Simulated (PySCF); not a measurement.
# r2SCAN/cc-pVTZ run of HBr (SMILES Br)

What is the vertical ionisation energy of HBr at r2SCAN/cc-pVTZ? 

The results are computed with PySCF 2.14.0.

4 further runs of the same task are left out: 4 set aside as unsound or not needed. Runs told in other sessions of the task aren't counted.

## (1) Starting point

HBr: 2 atoms, total charge 0, spin state singlet. SMILES: `Br`. The coordinates come from a GFN2-xTB relaxation.

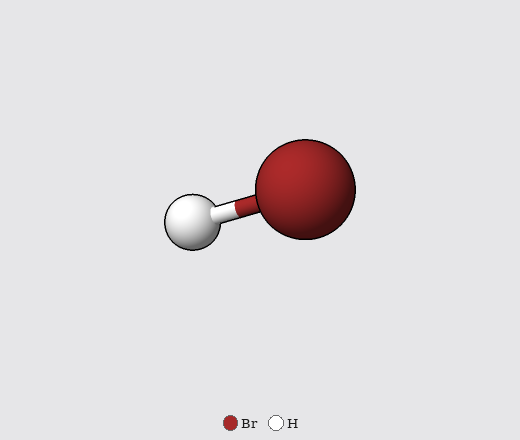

Viewed from a chosen angle; bromine red, hydrogen white.

## (2) The energy at r2SCAN/cc-pVTZ

job.py reads:

```python
from pyscf import gto, dft

system = gto.Mole()
system.atom = '''
Br      -0.594900       0.214950      -0.300840
H        0.594900      -0.214950       0.300840
'''
system.max_memory = 1860
system.spin = 0
system.basis = 'cc-pvtz'
system.verbose = 3
system.build()

mf = dft.RKS(system, xc='r2scan')
mf.conv_tol = 1e-10
mf.grids.level = 5
mf.kernel()
if not mf.converged:
    mf = mf.newton().run(mf.mo_coeff, mf.mo_occ)

e_tot = mf.e_tot
print('E = %.10f Eh' % e_tot)
```

On the command line:

```console
$ OMP_NUM_THREADS=1 python job.py
```

The log of the run:

```text
converged SCF energy = -2574.78702998961
E = -2574.7870299896 Eh
```

It took 2.1 s on 1 thread of AMD EPYC 9R45 (Zen 5), shared host; peak memory 0.3 GiB.

## (3) The doublet cation

job.py reads:

```python
from pyscf import gto, dft

mol = gto.M(
    atom='Br -0.594900 0.214950 -0.300840; H 0.594900 -0.214950 0.300840',
    max_memory=1860,
    spin=1,
    charge=1,
    basis='cc-pvtz',
    verbose=3,
)

calc0 = dft.UKS(mol, xc='r2scan')
calc0.grids.level = 5
calc0.conv_tol = 1e-10
calc0.kernel()
if not calc0.converged:
    calc0 = calc0.newton().run(calc0.mo_coeff, calc0.mo_occ)

e_tot = calc0.e_tot
print(f'total energy: {e_tot:.8f} hartree')
```

On the command line:

```console
$ OMP_NUM_THREADS=1 python job.py
```

The log of the run:

```text
converged SCF energy = -2574.35404119063  <S^2> = 0.75474739  2S+1 = 2.0047418
total energy: -2574.35404119 hartree
```

Wall time 3.6 s (1 thread of AMD EPYC 9R45 (Zen 5), shared host); peak memory 0.32 GiB.

## (4) Outcome

At r2SCAN/cc-pVTZ:

| quantity | value |
| --- | --- |
| singlet HBr: total energy | -2574.78703 Eh |
| singlet HBr: dipole moment | 0.96 D |
| singlet HBr: HOMO energy | -7.78 eV |
| singlet HBr: LUMO energy | -0.56 eV |
| singlet HBr: HOMO–LUMO gap | 7.22 eV |
| doublet cation: total energy | -2574.35404 Eh |
| doublet cation: HOMO energy (highest over α and β) | -16.60 eV |
| doublet cation: LUMO energy (lowest over α and β) | -15.59 eV |
| doublet cation: ⟨S²⟩ | 0.755 |
| vertical ionisation energy (to the doublet cation) | 11.782 eV |

Removing an electron at fixed nuclei costs 11.78 eV (1137 kJ/mol). The negative HOMO energy of the first species, 7.78 eV, lies 4.01 eV below that difference.
